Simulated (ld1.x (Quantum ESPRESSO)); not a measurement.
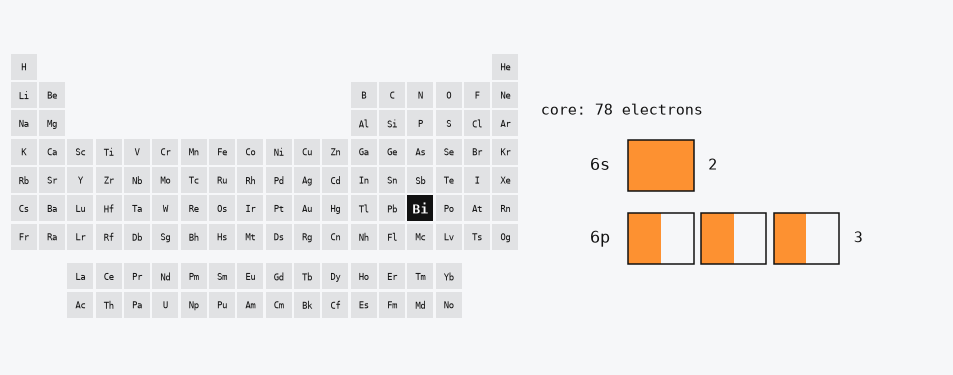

**Figure 1.** Left, the place of bismuth in the periodic table; right, the valence shells of the reference configuration: a box for each of the 2l + 1 orbitals, shaded by the share of the shell that is filled, with the electron count at the right. The shells are those of the unaltered input.

# Run report: Bi, pseudopotential generation

Bismuth (Bi, Z = 83), core [Xe] 4f14 5d10, reference valence 6s2 6p3, valence charge 5. (This line and the method describe the unaltered input from which the odd one was made.) Level asked for: TM potential, PBE, fully relativistic, made with ld1.x (Quantum ESPRESSO) 7.5.

**The input**
```
 &input
   title='Bi', zed=83., rel=2, dft='PBE', iswitch=3,
   config='[Xe] 4f14 5d10 6s2 6p3', rel_dist='average',
   nld=3, rlderiv=2.70, eminld=-3.0, emaxld=5.0, deld=0.02
 /
 &inputp
   pseudotype=2, tm=.true., lloc=-1, rcloc=2.15,
   nlcc=.false.,
   file_pseudopw='Bi.UPF', file_wfcaegen='ae.wfc', file_wfcncgen='nc.wfc', file_beta='beta', file_chi='chi'
 /
2
6S  1  0   2.00   0.00  1.45  1.45  0.0
6P  2  2   3.00   0.00  2.50  2.50  0.0
 &test
   configts(1)='6s2 6p3'
 /
```

Launched with:
```bash
ld1.x < Bi.in > Bi.out
```

**Log**
```
     Program LD1 v.7.5

 %%%%%%%%%%%%%%%%%%%%%%%%%%%%%%%%%%%%%%%%%%%%%%%%%%%%%%%%%%%%%%%%%%%%%%%%%%%%%%
     Error in routine read_psconfig (2):
     ps-label wrong?
 %%%%%%%%%%%%%%%%%%%%%%%%%%%%%%%%%%%%%%%%%%%%%%%%%%%%%%%%%%%%%%%%%%%%%%%%%%%%%%

     stopping ...
```

**Outcome**

```
quantity                      value
 outcome     refused by the program
hardware  1 CPU thread, shared host
```

**What went wrong**

The input is odd on purpose: angular momentum of 6P typed wrongly. The generator stopped with the message “read_psconfig: ps-label wrong?”.

Timing: the calculation behind this lasted 0.02 s of wall time on one thread (processor not recorded).
